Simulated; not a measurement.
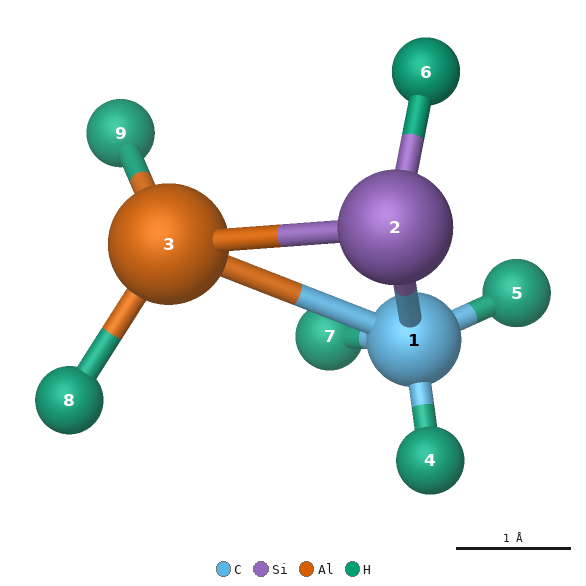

The view is orthographic, and the bar gives the scale. The species has charge −1 and is a spin singlet. The geometry was computed by an optimisation with PBE0-D4/def2-TZVPD. No frequency run is at hand to confirm it as a minimum.

Give an XYZ file in the frame of the picture: x to the right, y up, z towards the viewer, origin at the mean of the atomic positions.

```xyz
9
CH6AlSi
C    0.83  -0.54  -0.23
Si   0.67   0.45   1.57
Al  -1.32   0.30   0.30
H    0.98  -1.60  -0.03
H    1.74  -0.13  -0.69
H    0.94   1.82   0.92
H    0.09  -0.51  -1.07
H   -2.19  -1.07   0.17
H   -1.74   1.28  -0.94
```

Time and hardware: the PBE0-D4/def2-TZVPD run behind this (9 atoms in its input) took 24 s of wall time on 2 threads of Arm Neoverse V2. The host was shared, and the program was a development build.
